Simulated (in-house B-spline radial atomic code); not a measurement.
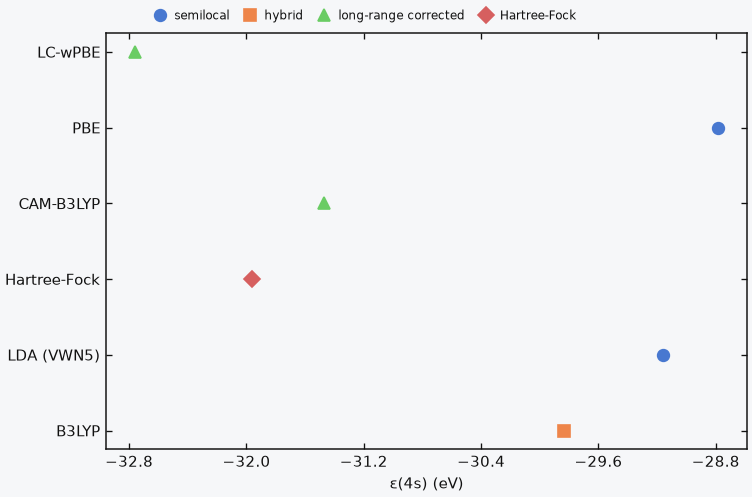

Ge²⁺ (Z = 32, 30 electrons); electrons: [Ar] 3d10 4s2. All runs are non-relativistic, spin-polarised and spherical, computed with an in-house B-spline radial code. Hartree-Fock is the average over the configuration. The plot shows the eigenvalue (eV) of the 4s orbital by 6 methods.

**How much do the methods differ, and in which order?**

The deepest is LC-wPBE (−32.8) and the shallowest PBE (−28.8), a spread of 3.97 eV. In order (eV): LC-wPBE (−32.8), Hartree-Fock (−32.0), CAM-B3LYP (−31.5), B3LYP (−29.8), LDA (VWN5) (−29.2), PBE (−28.8). On the whole, exact exchange removes self-interaction and deepens occupied levels.

Time and hardware: 6 timed runs behind this needed 0.14 to 0.88 s of wall time each (median 0.3 s), on one thread (processor not recorded).
